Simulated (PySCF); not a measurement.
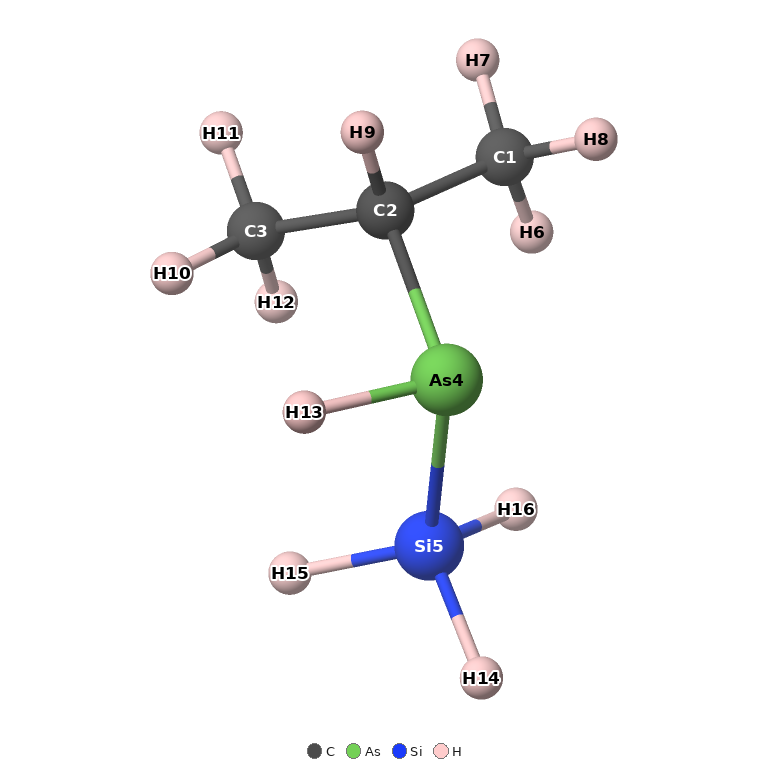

Computed geometry: GFN2-xTB optimisation. No frequency run is at hand to confirm it as a minimum. Method: B3LYP/pcJ-1 (pcSseg-1 on As) indirect spin-spin coupling, non-relativistic, gas phase (PySCF 2.14.0). Isotopes: 13C, 1H, 29Si.

Give the spin–spin coupling constants of these pairs, with the number of bonds between them: Si5/H14, Si5/H15, Si5/H16, C2/Si5, Si5/H13, Si5/H9.

```csv
pair,bonds apart,J (Hz)
"Si5, H14",1,−208.6
"Si5, H15",1,−208.0
"Si5, H16",1,−201.1
"C2, Si5",2,2.6
"Si5, H13",2,6.6
"Si5, H9",3,−8.3
```

The geometry is semi-empirical. Around As, Si such bond lengths and angles can be off by a tenth of an ångström or more and by several degrees, and values that hang on the shape move with them.

Cost: the PySCF run behind this (16 atoms in its input) took 2.2 min of wall time on one thread of Arm Neoverse N1, with a peak memory of 1.1 GiB. The host was shared with other jobs, which can slow a run.
